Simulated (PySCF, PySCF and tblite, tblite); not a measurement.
**2,3-hexadiene (C6H10): conformers and averaged spectra**

Aim: find the conformers of 2,3-hexadiene (C6H10) (`CC=C=CCC`), weigh them, and average their properties.

Computed with tblite 0.8.0 (tight binding) and PySCF 2.14.0 (DFT, with response routines of our own); each step states its level. Atoms count from 0 throughout.

### Step 1. The molecule as given

16 atoms, charge 0, multiplicity 1; geometry from: MMFF94s geometry.

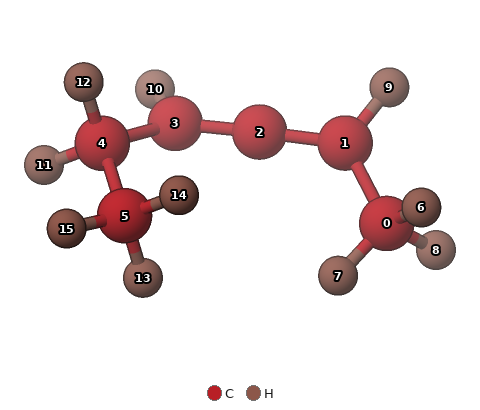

The starting geometry (carbon red, hydrogen brown), atoms numbered.

### Step 2. GFN2-xTB relaxation, conformer 1

The job: settings as JSON, then the geometry in Å.

```
{"job": {"xc": "GFN2-xTB", "basis": "xTB", "kind": "relax"}, "charge": 0, "multiplicity": 1}
C     -2.374700     0.711100     0.157000
C     -1.764500    -0.590500     0.499800
C     -0.567000    -0.984100     0.135300
C      0.607200    -1.357600    -0.255200
C      1.870900    -0.558900    -0.167800
C      1.671500     0.951800    -0.227800
H     -2.590500     1.288400     1.063800
H     -1.727900     1.321100    -0.481300
H     -3.323700     0.545100    -0.366400
H     -2.349100    -1.264800     1.138500
H      0.724400    -2.405900    -0.544700
H      2.509200    -0.855400    -1.013000
H      2.404600    -0.822900     0.751900
H      1.147700     1.253000    -1.135900
H      1.108800     1.320300     0.643800
H      2.645500     1.458100    -0.209400
```

The run is started by

```console
$ OMP_NUM_THREADS=1 python ens_run.py task.json out
```

One launch serves the whole session.

The program printed:

```text
step      E/eV     max force
  0    -485.63222    1.259
  1    -485.68251    1.932
  2    -485.74415    0.973
  3    -485.84068    0.935
  4    -486.00598    1.159
  5    -486.04063    0.565
  6    -486.09516    0.790
  7    -486.12154    0.793
  8    -486.16514    0.515
  9    -486.18856    0.552
 10    -486.21567    0.636
 11    -486.25010    0.711
 12    -486.28806    0.574
 13    -486.31473    0.368
 14    -486.32907    0.272
 15    -486.33630    0.234
 16    -486.34193    0.189
 17    -486.34592    0.132
 18    -486.34810    0.096
 19    -486.34940    0.100
 20    -486.35070    0.116
 21    -486.35239    0.115
 22    -486.35451    0.115
 23    -486.35677    0.148
 24    -486.35892    0.143
 25    -486.36101    0.100
 26    -486.36294    0.112
 27    -486.36444    0.080
 28    -486.36557    0.091
 29    -486.36667    0.099
 30    -486.36810    0.123
 31    -486.36978    0.133
 32    -486.37129    0.122
 33    -486.37256    0.108
 34    -486.37390    0.096
 35    -486.37559    0.134
 36    -486.37763    0.145
 37    -486.37972    0.121
 38    -486.38170    0.116
 39    -486.38392    0.148
 40    -486.38659    0.161
 41    -486.38899    0.128
 42    -486.39059    0.116
 43    -486.39148    0.103
 44    -486.39218    0.083
 45    -486.39285    0.058
 46    -486.39323    0.046
 47    -486.39342    0.041
 48    -486.39356    0.025
 49    -486.39356    0.025
 50    -486.39362    0.022
 51    -486.39378    0.022
 52    -486.39385    0.034
 53    -486.39394    0.043
 54    -486.39404    0.037
 55    -486.39419    0.046
 56    -486.39435    0.038
 57    -486.39451    0.039
 58    -486.39472    0.043
 59    -486.39498    0.048
 60    -486.39535    0.063
 61    -486.39582    0.067
 62    -486.39636    0.076
 63    -486.39696    0.066
 64    -486.39764    0.058
 65    -486.39844    0.074
 66    -486.39914    0.076
 67    -486.39951    0.059
 68    -486.39972    0.044
 69    -486.39990    0.054
 70    -486.40007    0.038
 71    -486.40024    0.031
 72    -486.40036    0.027
 73    -486.40047    0.028
 74    -486.40061    0.032
 75    -486.40077    0.031
 76    -486.40101    0.044
 77    -486.40135    0.057
 78    -486.40182    0.069
 79    -486.40242    0.075
 80    -486.40325    0.085
 81    -486.40452    0.106
 82    -486.40601    0.161
 83    -486.40473    0.265
 84    -486.41026    0.159
 85    -486.41253    0.109
 86    -486.41608    0.109
 87    -486.41829    0.111
 88    -486.41435    0.320
 89    -486.42079    0.084
 90    -486.42171    0.059
 91    -486.42294    0.069
 92    -486.42373    0.075
 93    -486.42473    0.058
 94    -486.42540    0.054
 95    -486.42613    0.051
 96    -486.42664    0.051
 97    -486.42712    0.050
 98    -486.42758    0.049
 99    -486.42800    0.056
100    -486.42847    0.055
101    -486.42902    0.058
102    -486.42965    0.067
103    -486.43025    0.062
104    -486.43072    0.048
105    -486.43098    0.030
106    -486.43115    0.037
107    -486.43127    0.032
108    -486.43141    0.026
109    -486.43154    0.030
110    -486.43172    0.043
111    -486.43193    0.044
112    -486.43211    0.036
113    -486.43227    0.032
114    -486.43244    0.035
115    -486.43262    0.034
116    -486.43279    0.028
117    -486.43290    0.039
118    -486.43295    0.070
119    -486.43300    0.020
120    -486.43306    0.020
121    -486.43315    0.030
122    -486.43324    0.028
123    -486.43333    0.021
124    -486.43340    0.021
125    -486.43347    0.020
126    -486.43355    0.021
127    -486.43364    0.023
128    -486.43372    0.025
129    -486.43379    0.021
130    -486.43386    0.019
131    -486.43393    0.019
132    -486.43399    0.016
133    -486.43402    0.015
134    -486.43404    0.011
135    -486.43406    0.011
136    -486.43409    0.013
137    -486.43413    0.015
138    -486.43417    0.018
139    -486.43421    0.022
140    -486.43425    0.024
141    -486.43431    0.021
142    -486.43439    0.021
143    -486.43448    0.022
144    -486.43458    0.027
145    -486.43467    0.030
146    -486.43476    0.024
147    -486.43483    0.017
148    -486.43488    0.016
149    -486.43491    0.010
150    -486.43492    0.008
151    -486.43493    0.007
152    -486.43494    0.006
153    -486.43494    0.003
```

Gain 0.803 eV; displacement 0.66 Å root mean square.

**GFN2-xTB relaxation, conformer 2**

The job: settings as JSON, then the geometry in Å.

```
{"job": {"xc": "GFN2-xTB", "basis": "xTB", "kind": "relax"}, "charge": 0, "multiplicity": 1}
C      2.346700    -0.923200    -1.461600
C      1.676300    -1.276100    -0.180300
C      0.534000    -0.839300     0.228100
C     -0.632900    -0.380300     0.607600
C     -1.084600     1.034900     0.502600
C     -2.185000     1.185900    -0.550100
H      1.728700    -0.225600    -2.054400
H      3.311500    -0.441600    -1.263900
H      2.514700    -1.824600    -2.056200
H      2.216200    -1.965100     0.483400
H     -1.338900    -1.094000     1.049300
H     -0.244900     1.685200     0.235900
H     -1.463000     1.373700     1.478900
H     -2.498800     2.229900    -0.611400
H     -1.830800     0.891300    -1.537000
H     -3.056800     0.578000    -0.282300
```

The program printed:

```text
step      E/eV     max force
  0    -485.68657    1.317
  1    -485.73483    2.017
  2    -485.78956    0.941
  3    -485.86715    0.970
  4    -486.02767    1.349
  5    -486.06151    0.584
  6    -486.12938    1.048
  7    -486.16290    1.105
  8    -486.19361    0.500
  9    -486.21003    0.431
 10    -486.23597    0.786
 11    -486.26931    1.108
 12    -486.30191    0.710
 13    -486.31569    0.287
 14    -486.32394    0.256
 15    -486.33238    0.419
 16    -486.33872    0.352
 17    -486.34529    0.195
 18    -486.35115    0.254
 19    -486.35776    0.310
 20    -486.36600    0.385
 21    -486.37536    0.280
 22    -486.38365    0.193
 23    -486.38940    0.176
 24    -486.39309    0.192
 25    -486.39611    0.114
 26    -486.39882    0.120
 27    -486.40079    0.116
 28    -486.40211    0.115
 29    -486.40312    0.086
 30    -486.40411    0.099
 31    -486.40506    0.099
 32    -486.40589    0.083
 33    -486.40669    0.081
 34    -486.40775    0.093
 35    -486.40934    0.120
 36    -486.41141    0.151
 37    -486.41357    0.125
 38    -486.41559    0.117
 39    -486.41758    0.108
 40    -486.41973    0.140
 41    -486.42194    0.147
 42    -486.42360    0.085
 43    -486.42464    0.064
 44    -486.42537    0.073
 45    -486.42603    0.074
 46    -486.42656    0.058
 47    -486.42694    0.040
 48    -486.42694    0.040
 49    -486.42707    0.035
 50    -486.42734    0.038
 51    -486.42742    0.070
 52    -486.42757    0.032
 53    -486.42776    0.031
 54    -486.42796    0.035
 55    -486.42817    0.036
 56    -486.42842    0.040
 57    -486.42871    0.041
 58    -486.42905    0.046
 59    -486.42943    0.054
 60    -486.42983    0.056
 61    -486.43022    0.050
 62    -486.43060    0.047
 63    -486.43092    0.041
 64    -486.43115    0.033
 65    -486.43132    0.029
 66    -486.43145    0.026
 67    -486.43158    0.026
 68    -486.43167    0.020
 69    -486.43172    0.016
 70    -486.43177    0.019
 71    -486.43182    0.020
 72    -486.43190    0.021
 73    -486.43198    0.021
 74    -486.43205    0.024
 75    -486.43211    0.025
 76    -486.43220    0.024
 77    -486.43230    0.028
 78    -486.43242    0.025
 79    -486.43252    0.026
 80    -486.43260    0.025
 81    -486.43270    0.027
 82    -486.43280    0.023
 83    -486.43290    0.021
 84    -486.43296    0.016
 85    -486.43299    0.013
 86    -486.43302    0.014
 87    -486.43306    0.010
 88    -486.43308    0.011
 89    -486.43311    0.012
 90    -486.43313    0.013
 91    -486.43316    0.013
 92    -486.43320    0.012
 93    -486.43324    0.011
 94    -486.43327    0.013
 95    -486.43329    0.012
 96    -486.43332    0.009
 97    -486.43334    0.012
 98    -486.43335    0.012
 99    -486.43337    0.014
100    -486.43339    0.012
101    -486.43341    0.009
102    -486.43342    0.009
103    -486.43344    0.009
104    -486.43345    0.008
105    -486.43346    0.009
106    -486.43347    0.008
107    -486.43349    0.008
108    -486.43350    0.008
109    -486.43351    0.006
110    -486.43352    0.006
111    -486.43352    0.005
112    -486.43353    0.005
113    -486.43353    0.004
```

Gain 0.747 eV; displacement 0.41 Å root mean square.

### Step 3. DFT optimisation, start 1: PBE0-D3(BJ)/def2-SVP

The job: settings as JSON, then the geometry in Å.

```
{"job": {"kind": "geom", "xc": "PBE0", "basis": "def2-SVP", "d3": "d3bj", "grid": 1, "maxiter": 40}, "charge": 0, "multiplicity": 1}
C     -2.601940     0.538998    -0.141364
C     -1.609416    -0.240724     0.669326
C     -0.524032    -0.765758     0.189999
C      0.562934    -1.273598    -0.303149
C      1.889646    -0.567488    -0.369567
C      2.056148     0.485178     0.717230
H     -2.706297     1.545595     0.263676
H     -2.284420     0.606832    -1.178794
H     -3.579466     0.058559    -0.101532
H     -1.850888    -0.359335     1.719471
H      0.555094    -2.282822    -0.699739
H      1.984762    -0.100417    -1.355196
H      2.686751    -1.313703    -0.288383
H      1.277429     1.239883     0.634485
H      1.981488     0.027685     1.701061
H      3.025031     0.972159     0.631154
```

The program printed:

```text
step      E/eV     max force
  0     -6371.52751   0.8854
  1     -6371.59628   0.2692
  2     -6371.60190   0.3209
  3     -6371.60498   0.2986
  4     -6371.61044   0.1265
  5     -6371.61267   0.2609
  6     -6371.61592   0.1468
  7     -6371.61670   0.1570
  8     -6371.61754   0.2291
  9     -6371.61350   0.3776
 10     -6371.61932   0.0962
 11     -6371.62118   0.0334
 12     -6371.62117   0.1628
 13     -6371.62191   0.0368
 14     -6371.62216   0.0235
```

It took 96 s on 1 thread of Arm Neoverse V1, shared host; peak memory 0.49 GiB.

Relaxing gained 0.095 eV and moved the atoms by 0.30 Å on average (rms).

### Step 4. DFT optimisation, start 2: PBE0-D3(BJ)/def2-SVP

The job: settings as JSON, then the geometry in Å.

```
{"job": {"kind": "geom", "xc": "PBE0", "basis": "def2-SVP", "d3": "d3bj", "grid": 1, "maxiter": 40}, "charge": 0, "multiplicity": 1}
C      2.375204    -1.153188    -1.505822
C      1.796024    -1.054072    -0.125745
C      0.560692    -0.751351     0.130658
C     -0.670254    -0.427935     0.380454
C     -1.152942     0.981547     0.584301
C     -2.216980     1.351040    -0.447133
H      1.625630    -0.918723    -2.257287
H      3.211118    -0.461809    -1.611506
H      2.749676    -2.161433    -1.682763
H      2.480800    -1.266145     0.687298
H     -1.431272    -1.196658     0.449360
H     -0.310191     1.671361     0.512147
H     -1.580006     1.067672     1.588137
H     -2.573545     2.364989    -0.278981
H     -1.806453     1.291402    -1.452941
H     -3.065098     0.672248    -0.381636
```

The program printed:

```text
step      E/eV     max force
  0     -6371.54432   0.8904
  1     -6371.59817   0.1789
  2     -6371.59924   0.0212
```

Wall time 19 s (1 thread of Arm Neoverse V1, shared host); peak memory 0.49 GiB.

Relaxing gained 0.055 eV and moved the atoms by 0.04 Å on average (rms).

### Step 5. Shieldings, conformer 1: WP04/pcSseg-1 in chloroform

The job: settings as JSON, then the geometry in Å.

```
{"job": {"xc": "WP04", "basis": "pcSseg-1", "solvent": "chloroform", "kind": "nmr", "pop": true}, "charge": 0, "multiplicity": 1}
C     -2.564941     0.593797    -0.006297
C     -1.631447    -0.374840     0.657543
C     -0.523933    -0.840644     0.131512
C      0.585235    -1.294723    -0.401458
C      1.943166    -0.658160    -0.270116
C      1.975554     0.600526     0.577115
H     -2.666893     1.514867     0.591729
H     -2.209013     0.870350    -1.008707
H     -3.575071     0.162721    -0.103999
H     -1.905643    -0.718516     1.664941
H      0.531597    -2.216150    -0.997327
H      2.322933    -0.443720    -1.286153
H      2.640995    -1.410643     0.141290
H      1.296245     1.368600     0.174737
H      1.654497     0.391197     1.609701
H      2.989542     1.026382     0.614165
```

The program printed:

```text
coarse grid: 12720 points
cycle   1  E = -240.5528792582  dE =  3.652e-01  |g| = 6.251e-01  |ddm| = 3.690e+00
cycle   2  E = -240.5215334367  dE =  3.135e-02  |g| = 7.121e-01  |ddm| = 1.120e+00
cycle   3  E = -240.6607908536  dE = -1.393e-01  |g| = 5.657e-02  |ddm| = 6.581e-01
cycle   4  E = -240.6612821817  dE = -4.913e-04  |g| = 3.351e-02  |ddm| = 6.100e-02
cycle   5  E = -240.6615184565  dE = -2.363e-04  |g| = 1.174e-02  |ddm| = 2.924e-02
cycle   6  E = -240.6615501645  dE = -3.171e-05  |g| = 3.406e-03  |ddm| = 1.097e-02
cycle   7  E = -240.6615532793  dE = -3.115e-06  |g| = 2.493e-04  |ddm| = 3.447e-03
final grid: 120968 points
cycle   8  E = -240.7188265988  dE = -4.892e-05  |g| = 7.762e-03  |ddm| = 4.131e-02
cycle   9  E = -240.7188203659  dE =  6.233e-06  |g| = 9.243e-03  |ddm| = 1.319e-02
cycle  10  E = -240.7188425509  dE = -2.219e-05  |g| = 6.272e-04  |ddm| = 7.127e-03
cycle  11  E = -240.7188426279  dE = -7.696e-08  |g| = 3.329e-04  |ddm| = 8.079e-04
cycle  12  E = -240.7188426529  dE = -2.506e-08  |g| = 1.292e-04  |ddm| = 3.344e-04
cycle  13  E = -240.7188426569  dE = -3.933e-09  |g| = 2.153e-05  |ddm| = 9.706e-05
cycle  14  E = -240.7188426570  dE = -1.094e-10  |g| = 2.175e-06  |ddm| = 2.047e-05
converged SCF energy = -240.7188426570

GIAO shielding tensors (ppm)
atom      isotropic    diamagn.    paramagn.     s11        s22        s33       span
  0 C      153.053     249.266     -96.213    144.512    145.786    168.860     24.347
  1 C       76.885     263.294    -186.409    -11.551     93.887    148.320    159.871
  2 C      -48.162     264.770    -312.932    -59.459    -55.287    -29.741     29.718
  3 C       73.594     262.322    -188.727     -5.178     87.416    138.545    143.723
  4 C      145.855     249.972    -104.117    140.417    142.999    154.150     13.733
  5 C      157.804     249.784     -91.980    151.429    153.388    168.596     17.166
  6 H       29.724      29.830      -0.106     26.180     27.833     35.159      8.979
  7 H       29.952      32.224      -2.272     26.623     29.319     33.914      7.292
  8 H       29.736      27.052       2.684     26.041     27.560     35.607      9.567
  9 H       26.304      31.559      -5.256     23.570     27.312     28.029      4.460
 10 H       26.217      31.076      -4.859     23.171     27.034     28.447      5.276
 11 H       29.607      30.384      -0.777     25.522     28.217     35.083      9.561
 12 H       29.634      28.499       1.136     25.423     28.228     35.252      9.829
 13 H       30.564      33.890      -3.327     26.818     29.486     35.387      8.569
 14 H       30.555      32.114      -1.559     27.126     28.997     35.541      8.415
 15 H       30.463      27.819       2.645     26.446     28.165     36.779     10.334
```

Run time: 17 s. Hardware: 1 thread of Arm Neoverse V1, shared host; peak memory 0.93 GiB.

Key values: HOMO -8.20 eV, LUMO -1.48 eV; dipole 0.37 D.

### Step 6. Single-point energy, conformer 1: PBE0/def2-TZVP in chloroform

The job, as its differences from that of step 5:

```diff
@@ -1,2 +1,2 @@
-{"job": {"xc": "WP04", "basis": "pcSseg-1", "solvent": "chloroform", "kind": "nmr", "pop": true}, "charge": 0, "multiplicity": 1}
+{"job": {"xc": "PBE0", "basis": "def2-TZVP", "solvent": "chloroform", "kind": "sp"}, "charge": 0, "multiplicity": 1}
 C     -2.564941     0.593797    -0.006297
```

The program printed:

```text
coarse grid: 12720 points
cycle   1  E = -234.3655639629  dE =  4.686e-01  |g| = 3.935e-01  |ddm| = 2.878e+00
cycle   2  E = -234.3643488612  dE =  1.215e-03  |g| = 4.070e-01  |ddm| = 7.105e-01
cycle   3  E = -234.4082812980  dE = -4.393e-02  |g| = 3.684e-02  |ddm| = 3.890e-01
cycle   4  E = -234.4084109166  dE = -1.296e-04  |g| = 2.879e-02  |ddm| = 4.075e-02
cycle   5  E = -234.4085965639  dE = -1.856e-04  |g| = 6.115e-03  |ddm| = 1.992e-02
cycle   6  E = -234.4086051954  dE = -8.631e-06  |g| = 1.514e-03  |ddm| = 5.087e-03
final grid: 120968 points
cycle   7  E = -234.3936073923  dE = -5.920e-05  |g| = 7.887e-03  |ddm| = 9.129e-02
cycle   8  E = -234.3936034480  dE =  3.944e-06  |g| = 8.790e-03  |ddm| = 1.232e-02
cycle   9  E = -234.3936225016  dE = -1.905e-05  |g| = 8.478e-04  |ddm| = 5.879e-03
cycle  10  E = -234.3936226455  dE = -1.439e-07  |g| = 3.827e-04  |ddm| = 8.749e-04
cycle  11  E = -234.3936226814  dE = -3.587e-08  |g| = 7.531e-05  |ddm| = 3.099e-04
cycle  12  E = -234.3936226827  dE = -1.280e-09  |g| = 1.922e-05  |ddm| = 7.471e-05
cycle  13  E = -234.3936226828  dE = -9.277e-11  |g| = 2.599e-06  |ddm| = 2.006e-05
converged SCF energy = -234.3936226828
```

It took 14 s on 1 thread of Arm Neoverse V1, shared host; peak memory 0.94 GiB.

Key values: HOMO -7.06 eV, LUMO 0.57 eV; dipole 0.33 D.

### Step 7. Shieldings, conformer 2: WP04/pcSseg-1 in chloroform

The job: settings as JSON, then the geometry in Å.

```
{"job": {"xc": "WP04", "basis": "pcSseg-1", "solvent": "chloroform", "kind": "nmr", "pop": false}, "charge": 0, "multiplicity": 1}
C      2.397487    -1.172800    -1.515919
C      1.813767    -1.059936    -0.138730
C      0.569316    -0.747896     0.132976
C     -0.672054    -0.421163     0.399547
C     -1.177761     0.983459     0.588118
C     -2.232106     1.369735    -0.442702
H      1.649443    -0.947717    -2.288399
H      3.245079    -0.479044    -1.641679
H      2.786524    -2.188610    -1.696394
H      2.488133    -1.260214     0.705795
H     -1.416415    -1.227128     0.474830
H     -0.328944     1.683269     0.547024
H     -1.608574     1.072601     1.601613
H     -2.603437     2.391299    -0.271090
H     -1.820879     1.323577    -1.462327
H     -3.097177     0.689513    -0.404124
```

The program printed:

```text
coarse grid: 12720 points
cycle   1  E = -240.5559043673  dE =  3.579e-01  |g| = 6.193e-01  |ddm| = 3.659e+00
cycle   2  E = -240.5312012696  dE =  2.470e-02  |g| = 6.907e-01  |ddm| = 1.092e+00
cycle   3  E = -240.6622695952  dE = -1.311e-01  |g| = 5.004e-02  |ddm| = 6.188e-01
cycle   4  E = -240.6627125261  dE = -4.429e-04  |g| = 2.507e-02  |ddm| = 6.344e-02
cycle   5  E = -240.6628548928  dE = -1.424e-04  |g| = 1.079e-02  |ddm| = 2.772e-02
cycle   6  E = -240.6628821507  dE = -2.726e-05  |g| = 3.520e-03  |ddm| = 1.002e-02
cycle   7  E = -240.6628851622  dE = -3.011e-06  |g| = 2.579e-04  |ddm| = 2.770e-03
final grid: 120968 points
cycle   8  E = -240.7196784462  dE = -4.880e-05  |g| = 7.961e-03  |ddm| = 4.172e-02
cycle   9  E = -240.7196710980  dE =  7.348e-06  |g| = 9.675e-03  |ddm| = 1.329e-02
cycle  10  E = -240.7196949278  dE = -2.383e-05  |g| = 1.086e-03  |ddm| = 7.408e-03
cycle  11  E = -240.7196952159  dE = -2.880e-07  |g| = 3.427e-04  |ddm| = 1.128e-03
cycle  12  E = -240.7196952411  dE = -2.529e-08  |g| = 1.208e-04  |ddm| = 2.888e-04
cycle  13  E = -240.7196952448  dE = -3.608e-09  |g| = 1.321e-05  |ddm| = 1.004e-04
cycle  14  E = -240.7196952448  dE = -3.530e-11  |g| = 4.016e-06  |ddm| = 1.479e-05
converged SCF energy = -240.7196952448

GIAO shielding tensors (ppm)
atom      isotropic    diamagn.    paramagn.     s11        s22        s33       span
  0 C      153.214     248.525     -95.311    144.911    145.853    168.878     23.967
  1 C       79.995     262.542    -182.546     -2.835     94.522    148.299    151.135
  2 C      -47.839     264.745    -312.584    -62.184    -59.216    -22.118     40.066
  3 C       73.901     263.911    -190.010    -10.164     90.916    140.951    151.115
  4 C      142.559     249.736    -107.177    132.537    141.427    153.713     21.176
  5 C      154.170     247.279     -93.109    143.295    148.635    170.579     27.284
  6 H       29.975      31.937      -1.963     26.507     29.421     33.995      7.488
  7 H       29.753      28.485       1.268     26.279     27.678     35.303      9.024
  8 H       29.747      26.670       3.077     26.143     27.595     35.504      9.361
  9 H       26.441      31.585      -5.143     23.464     27.734     28.127      4.662
 10 H       26.442      32.806      -6.363     23.852     26.753     28.722      4.870
 11 H       29.760      33.627      -3.868     26.100     29.258     33.920      7.820
 12 H       29.506      30.288      -0.782     25.295     28.480     34.745      9.450
 13 H       30.389      27.307       3.082     26.644     27.774     36.749     10.104
 14 H       30.608      31.418      -0.810     27.068     29.332     35.425      8.357
 15 H       30.528      29.139       1.389     27.150     28.726     35.709      8.559
```

Run time: 14 s. Hardware: 1 thread of Arm Neoverse V1, shared host; peak memory 0.98 GiB.

Key values: HOMO -8.21 eV, LUMO -1.51 eV; dipole 0.36 D.

[end of part 1 of 3]
